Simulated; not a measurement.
```yaml
crystal:
  lattice:
    - [3.90990, 0.00000, 0.00000]
    - [0.00000, 29.65946, 0.00000]
    - [0.00000, 0.00000, 3.88590]
  atoms:
    - { symbol: Ta, position: [0.00000, 0.79563, 0.00000] }
    - { symbol: Ta, position: [0.50000, 0.29563, 0.00000] }
    - { symbol: Ta, position: [0.00000, 0.07549, 0.00000] }
    - { symbol: Ta, position: [0.50000, 0.57549, 0.00000] }
    - { symbol: Ta, position: [0.00000, 0.92451, 0.00000] }
    - { symbol: Ta, position: [0.50000, 0.42451, 0.00000] }
    - { symbol: Ta, position: [0.00000, 0.20437, 0.00000] }
    - { symbol: Ta, position: [0.50000, 0.70437, 0.00000] }
    - { symbol: Ni, position: [0.00000, 0.50000, 0.00000] }
    - { symbol: Ni, position: [0.50000, 0.00000, 0.00000] }
    - { symbol: O, position: [0.00000, 0.86013, 0.00000] }
    - { symbol: O, position: [0.50000, 0.36013, 0.00000] }
    - { symbol: O, position: [0.00000, 0.27893, 0.00000] }
    - { symbol: O, position: [0.50000, 0.77893, 0.00000] }
    - { symbol: O, position: [0.00000, 0.56355, 0.00000] }
    - { symbol: O, position: [0.50000, 0.06355, 0.00000] }
    - { symbol: O, position: [0.00000, 0.43645, 0.00000] }
    - { symbol: O, position: [0.50000, 0.93645, 0.00000] }
    - { symbol: O, position: [0.00000, 0.00000, 0.00000] }
    - { symbol: O, position: [0.50000, 0.50000, 0.00000] }
    - { symbol: O, position: [0.00000, 0.13987, 0.00000] }
    - { symbol: O, position: [0.50000, 0.63987, 0.00000] }
    - { symbol: O, position: [0.00000, 0.72107, 0.00000] }
    - { symbol: O, position: [0.50000, 0.22107, 0.00000] }
    - { symbol: O, position: [0.00000, 0.07210, 0.50000] }
    - { symbol: O, position: [0.50000, 0.57210, 0.50000] }
    - { symbol: O, position: [0.00000, 0.92790, 0.50000] }
    - { symbol: O, position: [0.50000, 0.42790, 0.50000] }
    - { symbol: O, position: [0.00000, 0.20564, 0.50000] }
    - { symbol: O, position: [0.50000, 0.70564, 0.50000] }
    - { symbol: O, position: [0.00000, 0.79436, 0.50000] }
    - { symbol: O, position: [0.50000, 0.29436, 0.50000] }
```

Space group Cmmm; a generated structure, not necessarily the stable one; computed pressure about −5 GPa in this cell; spin-polarised.

Level of theory: Kohn-Sham DFT of a periodic cell, PBEsol, built-in PAW.

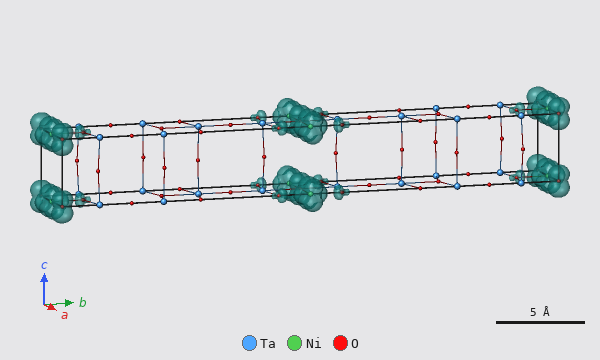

Ta₄NiO₁₁. Isosurfaces of the spin density (up minus down) at +0.015 (teal) and −0.015 e/Å³ (pink), seen slightly off an axis. Sticks mark near contacts.

Core electrons are frozen (PAW), and the valence fields are smoothed inside the atomic spheres.

Question: Describe the spin distribution.

Answer: The largest spin moments sit on Ni: +0.7 μB (×2) in one cell of 32 atoms, with smaller moments on other sites: O (up to +0.10 μB): parallel main moments, as they must be, since the calculation's own cell holds one magnetic site. The cell of the calculation (16 atoms) carries 0.9 μB of net spin moment.

Run time: a run of the PBEsol band structure behind this (16 atoms in its input) needed 1.8 min of wall time on 8 threads of Arm Neoverse V1, with a peak memory of 3.1 GiB. Command: `dft run input.yaml --threads 8 --pin off --max-ram 20480MiB --backend cpu --events-out ev --progress --plain --runs-dir out`. The host was shared with other jobs. The program was a development build.
